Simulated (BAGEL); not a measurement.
# GeH2Cl2 (dichlorogermane): HF/3-21G (density fitting with qzvpp-jkfit)

What is the vertical singlet–triplet gap of GeH2Cl2 (dichlorogermane) at HF/3-21G (density fitting with qzvpp-jkfit)? 

Program for the calculation: BAGEL 1.2.2.

2 further runs of the same task are left out: 2 set aside as unsound or not needed.

## (1) Starting point

GeH2Cl2: 5 atoms, total charge 0, spin state singlet. SMILES: `[Cl][GeH2][Cl]`. Geometry: relaxed at PBE0-D4/def2-TZVP.

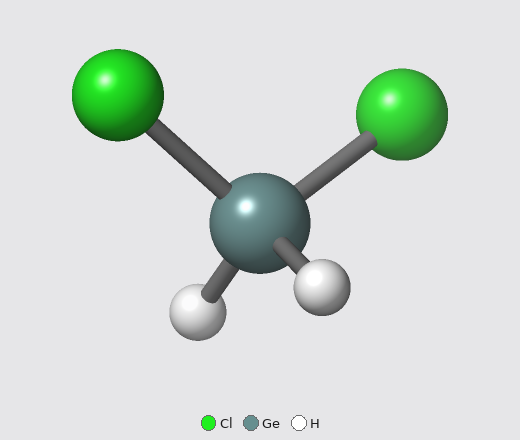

Viewed from a chosen angle; chlorine green, germanium teal, hydrogen white.

## (2) A single-point energy at HF/3-21G (density fitting with qzvpp-jkfit)

calc.json

```json
{ "bagel" : [

{
  "title" : "molecule",
  "basis" : "3-21g",
  "df_basis" : "qzvpp-jkfit",
  "angstrom" : "true",
  "geometry" : [
    { "atom" : "Cl", "xyz" : [   -1.771500,   -0.157700,    0.977200 ] },
    { "atom" : "Ge", "xyz" : [    0.027400,    0.080300,   -0.156400 ] },
    { "atom" : "Cl", "xyz" : [    1.579400,   -1.030200,    0.811000 ] },
    { "atom" : "H", "xyz" : [   -0.198900,   -0.525000,   -1.541400 ] },
    { "atom" : "H", "xyz" : [    0.413600,    1.558900,   -0.131900 ] }
  ]
},
{ "title" : "hf" },
{ "title" : "print", "file" : "orbitals.molden", "orbitals" : "true" }

]}
```

Started as:

```
$ BAGEL_NUM_THREADS=1 BAGEL calc.json > calc.out
```

The log of the run:

```text
* using 1 threads per process

  ===============================================================
  ===============================================================

  *** Geometry ***

  { "atom" : "Cl", "xyz" : [     -3.347650,     -0.298010,      1.846640 ] },
  { "atom" : "Ge", "xyz" : [      0.051778,      0.151745,     -0.295553 ] },
  { "atom" : "Cl", "xyz" : [      2.984633,     -1.946796,      1.532568 ] },
  { "atom" : "H", "xyz" : [     -0.375867,     -0.992106,     -2.912824 ] },
  { "atom" : "H", "xyz" : [      0.781591,      2.945894,     -0.249255 ] },

  Number of auxiliary basis functions:      558

  Since a DF basis is specified, we compute 2- and 3-index integrals:
    o Being stored without compression. Storage requirement is 0.012 GB

  Number of basis functions:       52
  Number of electrons      :       68

    * METHOD: MOLECULE                             0.16

  *** RHF ***

  === Nuclear Repulsion ===
   347.6002204613

      * DIIS with orbital gradients will be used.

  === RHF iteration (3-21g) ===
      0      -2981.10068036          0.00940873           0.05
      1      -2981.15941004          0.00342841           0.05
      2      -2981.16601538          0.00053881           0.05
      3      -2981.16626028          0.00008548           0.05
      4      -2981.16626972          0.00002780           0.05
      5      -2981.16627076          0.00000465           0.06
      6      -2981.16627079          0.00000059           0.05
      7      -2981.16627079          0.00000011           0.05
      8      -2981.16627079          0.00000003           0.05
      9      -2981.16627079          0.00000001           0.06
    * SCF iteration converged.

    * Permanent dipole moment:
           (   -0.133090,    -0.726955,     1.132683) a.u.

    * METHOD: HF                                   0.61

    * METHOD: PRINT                                0.00

  ===============================================================
```

Wall time 1.1 s (1 thread of Intel Xeon 6975P-C (Granite Rapids), shared host); peak memory 0.1 GiB.

## (3) The triplet at the same level

job.json

```json
{ "bagel": [

{
  "title": "molecule",
  "basis": "3-21g",
  "df_basis": "qzvpp-jkfit",
  "angstrom": true,
  "geometry": [
    { "atom": "Cl", "xyz": [      -1.771500,      -0.157700,       0.977200 ] },
    { "atom": "Ge", "xyz": [       0.027400,       0.080300,      -0.156400 ] },
    { "atom": "Cl", "xyz": [       1.579400,      -1.030200,       0.811000 ] },
    { "atom": "H", "xyz": [      -0.198900,      -0.525000,      -1.541400 ] },
    { "atom": "H", "xyz": [       0.413600,       1.558900,      -0.131900 ] }
  ]
},

{ "title": "uhf", "nopen": 2 },

{ "title": "print", "file": "orbitals.molden", "orbitals": true }

]}
```

Started as:

```
$ BAGEL_NUM_THREADS=1 BAGEL job.json > job.out
```

The log of the run:

```text
* using 1 threads per process

  ===============================================================
  ===============================================================

  *** Geometry ***

  { "atom" : "Cl", "xyz" : [     -3.347650,     -0.298010,      1.846640 ] },
  { "atom" : "Ge", "xyz" : [      0.051778,      0.151745,     -0.295553 ] },
  { "atom" : "Cl", "xyz" : [      2.984633,     -1.946796,      1.532568 ] },
  { "atom" : "H", "xyz" : [     -0.375867,     -0.992106,     -2.912824 ] },
  { "atom" : "H", "xyz" : [      0.781591,      2.945894,     -0.249255 ] },

  Number of auxiliary basis functions:      558

  Since a DF basis is specified, we compute 2- and 3-index integrals:
    o Being stored without compression. Storage requirement is 0.012 GB

  Number of basis functions:       52
  Number of electrons      :       68

    * METHOD: MOLECULE                             0.16

  *** Open-shell HF ***

  === Nuclear Repulsion ===
   347.6002204613

      * DIIS with orbital gradients will be used.

  === UHF iteration (3-21g) ===
      0      -2980.77273658          0.02015979           0.10
      1      -2980.84905839          0.00993630           0.09
      2      -2980.86515830          0.00430664           0.09
      3      -2980.86945723          0.00130949           0.09
      4      -2980.87138156          0.00087936           0.09
      5      -2980.87267768          0.00033376           0.09
      6      -2980.87311929          0.00020628           0.09
      7      -2980.87344786          0.00013758           0.10
      8      -2980.87367315          0.00005502           0.09
      9      -2980.87369181          0.00002846           0.09
     10      -2980.87369339          0.00002564           0.10
     11      -2980.87369357          0.00002765           0.09
     12      -2980.87369272          0.00001279           0.09
     13      -2980.87369269          0.00000598           0.10
     14      -2980.87369275          0.00000563           0.09
     15      -2980.87369276          0.00000116           0.09
[... 37 lines of this table left out ...]
     53      -2980.87369276          0.00000002           0.09
     54      -2980.87369276          0.00000002           0.09
     55      -2980.87369276          0.00000002           0.09
     56      -2980.87369276          0.00000002           0.09
     57      -2980.87369276          0.00000002           0.09
     58      -2980.87369276          0.00000002           0.09
     59      -2980.87369276          0.00000002           0.09
     60      -2980.87369276          0.00000001           0.09
    * SCF iteration converged.

    * S^2 (UHF) is 2.0210

    * Permanent dipole moment:
           (   -0.113122,    -0.618424,     0.963711) a.u.

    * METHOD: UHF                                  5.66

    * METHOD: PRINT                                0.00

  ===============================================================
```

Wall time 6.3 s (1 thread of Intel Xeon 6975P-C (Granite Rapids), shared host); peak memory 0.1 GiB.

## (4) Outcome

At HF/3-21G (density fitting with qzvpp-jkfit):

| quantity | value |
| --- | --- |
| singlet: total energy | -2981.16627 Eh |
| singlet: dipole moment | 3.44 D |
| singlet: HOMO energy | -12.54 eV |
| singlet: LUMO energy | 2.62 eV |
| singlet: HOMO–LUMO gap | 15.17 eV |
| triplet: total energy | -2980.87369 Eh |
| triplet: dipole moment | 2.92 D |
| triplet: ⟨S²⟩ | 2.021 |
| vertical energy of the triplet above the singlet | 7.961 eV |

What this shows: At this shape the triplet lies 7.96 eV (184 kcal/mol) above the singlet.
